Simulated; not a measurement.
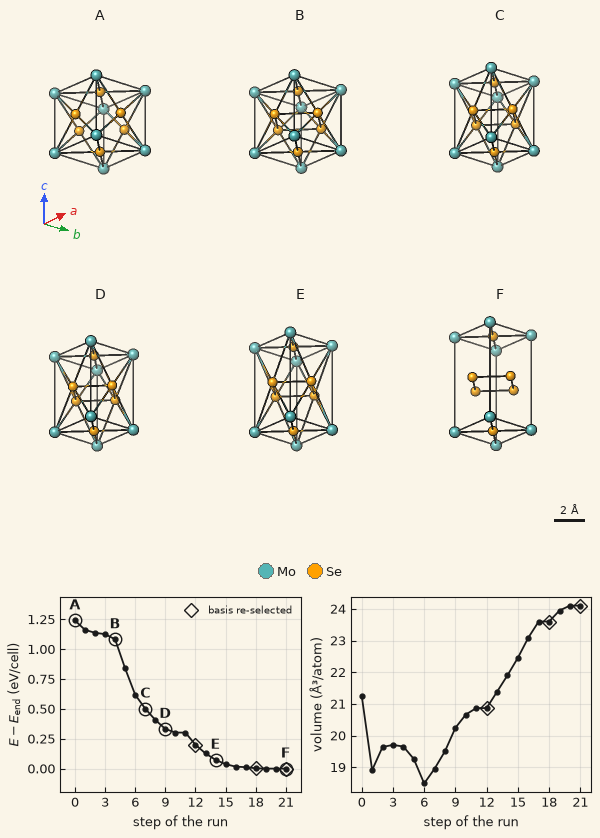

Frames of a relaxation of a crystal of MoSe3 (a generated structure, set up in P4/mmm) (coarse preliminary run), marked on the history of the run. A ball-and-stick model of the cell of the calculation, seen from a free direction.

Computed with DFT PBE, scalar-relativistic, plane waves, PAW. Settings: plane-wave cutoff 420 eV; k-point mesh 4 × 4 × 4; occupations gaussian; smearing width 0.1 eV; collinear spin; cell and atoms relaxed; force threshold 0.04 eV/Å; at most 70 steps.

> What happens along the run?

After 18 accepted moves (21 points after the start) the energy has fallen by 1.241 eV per cell of the calculation. All forces vanish by symmetry, so only the cell relaxes. The pressure goes from −4.85 to 0.24 GPa. At 3 points the geometry stayed and the basis and grid were re-selected for the new cell (energy shift of 0.101 eV per cell of the calculation at most each time). No atom moves by more than 0.005 Å relative to the cell. The drawn cell changes as follows: a = b 4.390 → 3.713 Å (−15.4 %), c 4.413 → 6.994 Å (+58.5 %); the volume changes by +13.4 %. Near-neighbour distances that change, for instance: Mo–Se 3.112 → 3.959 Å, Se–Se 3.112 → 3.959 Å, Mo–Se 3.104 → 2.625 Å, Se–Se 3.104 → 2.625 Å. The space group stays P4/mmm (No. 123). Energy changes below include the shifts from bases selected anew. From step 0 to 4: volume −7.5 %, energy −0.158 eV per cell of the calculation. From step 4 to 7: volume −3.6 %, energy −0.581 eV per cell of the calculation. From step 7 to 9: volume +6.8 %, energy −0.170 eV per cell of the calculation. From step 9 to 14: volume +8.2 %, energy −0.258 eV per cell of the calculation. From step 14 to 21: volume +10.0 %, energy −73.8 meV per cell of the calculation.

| step | E − E(0), meV/atom | pressure, GPa | volume, Å³/atom | note |
| --- | --- | --- | --- | --- |
| 0 | 0.00 | -4.85 | 21.258 |  |
| 1 | -19.64 | 2.57 | 18.909 |  |
| 2 | -25.88 | 0.00 | 19.640 |  |
| 3 | -28.59 | -0.43 | 19.706 |  |
| 4 | -39.53 | -0.68 | 19.654 |  |
| 5 | -100.51 | -1.35 | 19.263 |  |
| 6 | -155.52 | 3.01 | 18.489 |  |
| 7 | -184.67 | 1.76 | 18.954 |  |
| 8 | -208.19 | 2.74 | 19.507 |  |
| 9 | -227.12 | 1.03 | 20.244 |  |
| 10 | -234.59 | 0.61 | 20.663 |  |
| 11 | -234.81 | -0.35 | 20.868 |  |
| 12 | -260.12 | 1.20 | 20.868 | same geometry, new basis |
| 13 | -278.32 | 1.00 | 21.384 |  |
| 14 | -291.69 | 0.82 | 21.901 |  |
| 15 | -300.82 | 0.69 | 22.453 |  |
| 16 | -305.94 | 0.34 | 23.089 |  |
| 17 | -307.13 | 0.04 | 23.601 |  |
| 18 | -309.39 | 0.22 | 23.601 | same geometry, new basis |
| 19 | -310.06 | 0.03 | 23.948 |  |
| 20 | -310.10 | 0.25 | 24.102 |  |
| 21 | -310.14 | 0.24 | 24.102 | same geometry, new basis |

Time and hardware: the PBE cell relaxation behind this (4 atoms in its input) took 3.2 min (wall time) on one thread of Arm Neoverse V1, with a peak memory of 0.42 GiB. Launch command: `dft run input.yaml --threads 1 --pin off --max-ram 2048MiB --backend cpu --events-out ev --progress --plain --runs-dir out`. The host was shared with other jobs. The program was a development build.
